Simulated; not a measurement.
SiNH$_{6}$F: several calculations on one system

### Relaxation

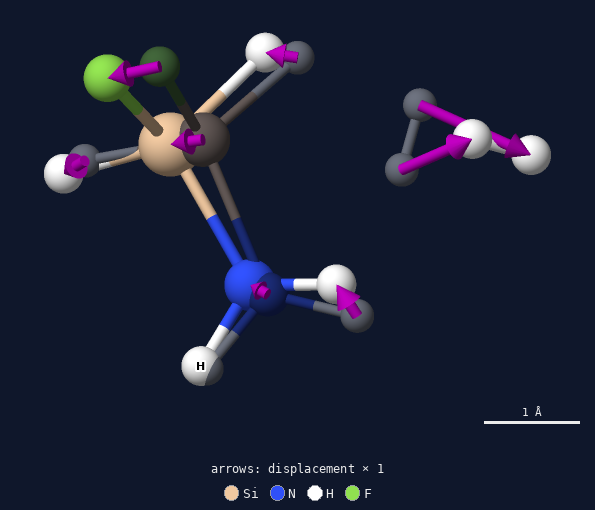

This is a relaxation of SiNH$_{6}$F. The starting structure is drawn faded, the final one solid; purple arrows show the displacements, at their true length. The two geometries are superimposed by the best rigid fit.

The picture is a ball-and-stick view, seen at a tilt.

The run was meant to prepare an end point of a later path (reaction) calculation, from a guessed geometry; whether the relaxed structure still is that end point isn't judged here.

All numbers below come from an electronic-structure code, RKS PBE/6-31G*. Settings: no spin polarisation; force threshold 0.03 eV/Å; at most 50 steps.

Question: Atoms of which element are displaced furthest, and by how much?

Answer: Hydrogen: up to 1.30 Å, against 0.60 Å for fluorine.

Question: Describe the change and its energy.

Answer: An H atom moves most after the best rigid fit: 1.30 Å. Largest moves by element: H 1.30 Å, F 0.60 Å, Si 0.38 Å, N 0.23 Å. Some distances before and after: N–Si 1.776 → 1.724 Å, H–H 0.711 → 0.752 Å, H–Si 1.491 → 1.495 Å. Among the angles between lasting bonds that change: Si–N–H 126.5° → 120.0°, N–Si–H 104.1° → 106.8°, N–Si–H 109.2° → 106.7°. The energy falls by 7.80 kcal/mol in 22 accepted moves (24 points after the start). Largest force component: 1.2 eV/Å at the start, 0.016 eV/Å at the end. The line search rejected the trial steps at points 21, 23 of the run, counted from 0. The forces were under the threshold at step 8 (counted from 0), but the run went on from there.

### Relaxation

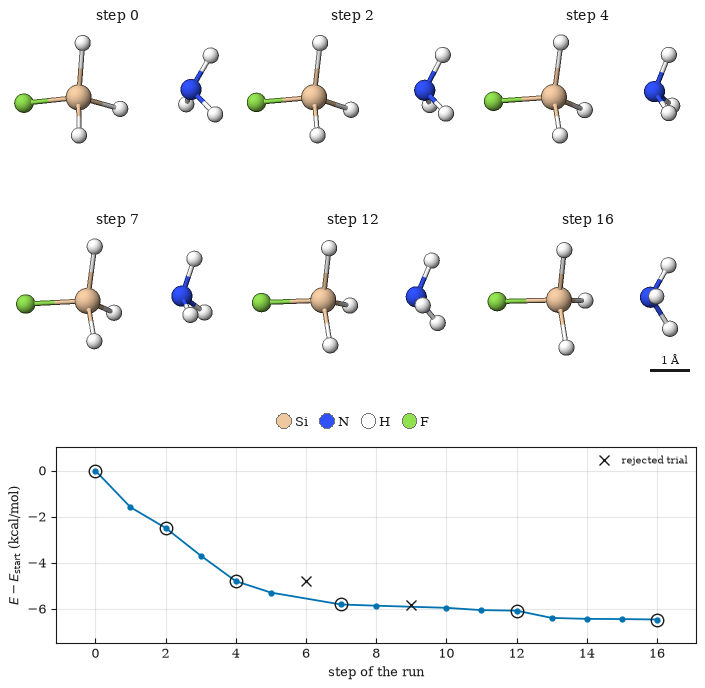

Frames of a relaxation of SiNH₆F, marked on the history of the run. Style: ball-and-stick. Shown at a tilt.

The run was meant to prepare an end point of a later path (reaction) calculation, from a guessed geometry; whether the relaxed structure still is that end point isn't judged here.

These are results of RKS PBE/6-31G*, not measurements.

The input:
```yaml
crystal:
  periodic: [false, false, false]
  atoms:
    - { symbol: Si, position_ang: [0.402206, -0.225873, -0.486025] }
    - { symbol: "N", position_ang: [-0.227313, -0.233151, 2.460342] }
    - { symbol: H, position_ang: [-0.850742, -0.819116, 3.025155] }
    - { symbol: H, position_ang: [0.096105, 0.524646, 3.070034] }
    - { symbol: F, position_ang: [1.115404, -0.375183, -1.946773] }
    - { symbol: H, position_ang: [0.261023, 1.232658, -0.189129] }
    - { symbol: H, position_ang: [-0.922478, -0.91736, -0.548784] }
    - { symbol: H, position_ang: [1.28416, -0.878082, 0.502826] }
    - { symbol: H, position_ang: [0.613436, -0.81074, 2.248554] }
basis:
  gaussian: { orbitals: "6-31G*" }
hamiltonian:
  xc: pbe
relax:
  f_tol: 0.03
  max_steps: 50
output:
  orbitals: {}
```

Command:
```bash
dft run input.yaml --threads 1 --pin off --max-ram 2048MiB --backend cpu --events-out ev --progress --plain --runs-dir out
```

Question: What happens along the run?

Answer: The atom that moves furthest after the best rigid fit is H3 (1.00 Å). By element the largest moves are H 1.00 Å, F 0.42 Å, N 0.34 Å, Si 0.27 Å. Among the contacts that change: Si1–N2 3.013 → 2.444 Å, Si1–H8 1.477 → 1.501 Å, N2–H9 1.042 → 1.027 Å, Si1–F5 1.632 → 1.648 Å. Among the angles between lasting bonds that change: F5–Si1–H6 107.9° → 103.4°, H6–Si1–H8 110.7° → 114.8°, F5–Si1–H8 107.3° → 103.5°. Over 14 accepted moves (16 points after the start) the energy falls by 6.47 kcal/mol. The largest force component goes from 0.54 to 0.0036 eV/Å. The line search rejected the trial steps at points 6, 9 of the run, counted from 0. The forces were under the threshold at step 7 (counted from 0), but the run went on from there. Cost: 27 s on 1 thread of Arm Neoverse V2, on a shared host, peak memory 0.13 GiB. From step 0 to 2: H9 moves most (0.22 Å), energy −2.49 kcal/mol. From step 2 to 4: H3 moves most (0.32 Å), energy −2.31 kcal/mol. From step 4 to 7: H3 moves most (0.22 Å), energy −1.01 kcal/mol. From step 7 to 12: H atoms move most (0.30 Å), energy −0.27 kcal/mol. From step 12 to 16: H atoms move most (0.23 Å), energy −0.38 kcal/mol.

```json
{"step": "0", "E − E(0), kcal/mol": "0.00", "largest force component, eV/Å": "0.5445", "note": ""}
{"step": "1", "E − E(0), kcal/mol": "-1.59", "largest force component, eV/Å": "0.6620", "note": ""}
{"step": "2", "E − E(0), kcal/mol": "-2.49", "largest force component, eV/Å": "0.3709", "note": ""}
{"step": "3", "E − E(0), kcal/mol": "-3.69", "largest force component, eV/Å": "0.2073", "note": ""}
{"step": "4", "E − E(0), kcal/mol": "-4.80", "largest force component, eV/Å": "0.6226", "note": ""}
{"step": "5", "E − E(0), kcal/mol": "-5.30", "largest force component, eV/Å": "0.6214", "note": ""}
{"step": "6", "E − E(0), kcal/mol": "-4.78", "largest force component, eV/Å": "0.6873", "note": "rejected"}
{"step": "7", "E − E(0), kcal/mol": "-5.81", "largest force component, eV/Å": "0.0251", "note": ""}
{"step": "8", "E − E(0), kcal/mol": "-5.87", "largest force component, eV/Å": "0.0514", "note": ""}
{"step": "9", "E − E(0), kcal/mol": "-5.83", "largest force component, eV/Å": "0.5237", "note": "rejected"}
{"step": "10", "E − E(0), kcal/mol": "-5.96", "largest force component, eV/Å": "0.0473", "note": ""}
{"step": "11", "E − E(0), kcal/mol": "-6.06", "largest force component, eV/Å": "0.1554", "note": ""}
{"step": "12", "E − E(0), kcal/mol": "-6.08", "largest force component, eV/Å": "0.4094", "note": ""}
{"step": "13", "E − E(0), kcal/mol": "-6.40", "largest force component, eV/Å": "0.0287", "note": ""}
{"step": "14", "E − E(0), kcal/mol": "-6.44", "largest force component, eV/Å": "0.1380", "note": ""}
{"step": "15", "E − E(0), kcal/mol": "-6.45", "largest force component, eV/Å": "0.0662", "note": ""}
{"step": "16", "E − E(0), kcal/mol": "-6.47", "largest force component, eV/Å": "0.0036", "note": ""}
```

### Path

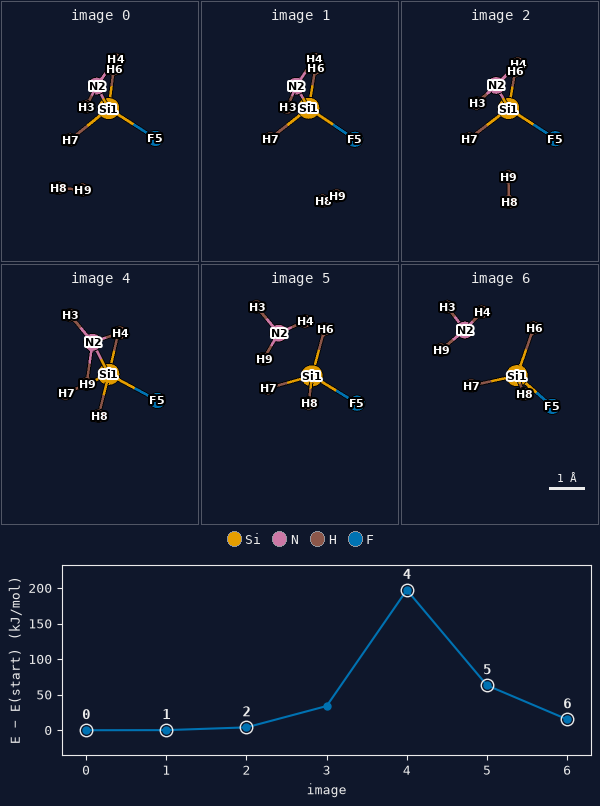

A nudged-elastic-band calculation for SiNH6F, made up at the start of SiNH4F and H₂. Images are numbered from 0 (start) to 6 (end). The picture is a ball-and-stick view, seen from a free direction.

Theory: RKS PBE/6-31G* in the program. Settings: 5 movable images; climbing image; force threshold 0.05 eV/Å; iteration limit 60; starting path through a guess of the saddle point.

Describe the mechanism and the energy profile.

Answer. Breaking: H8–H9 (0.75 → 1.11 at the top → 2.79 Å), Si1–N2 (1.72 → 1.91 at the top → 2.44 Å). Forming: N2–H9 (3.35 → 1.25 at the top → 1.03 Å), Si1–H8 (4.17 → 1.84 at the top → 1.50 Å). The energy climbs by 197.3 kJ/mol to image 4 and then falls by 182.0 kJ/mol, so the end point sits at +15.3 kJ/mol. The band is converged.

Limits of the set-up: the start holds two separate molecules, 2.5 Å apart at their closest, whose relative position is a soft coordinate and is computed without a dispersion correction.
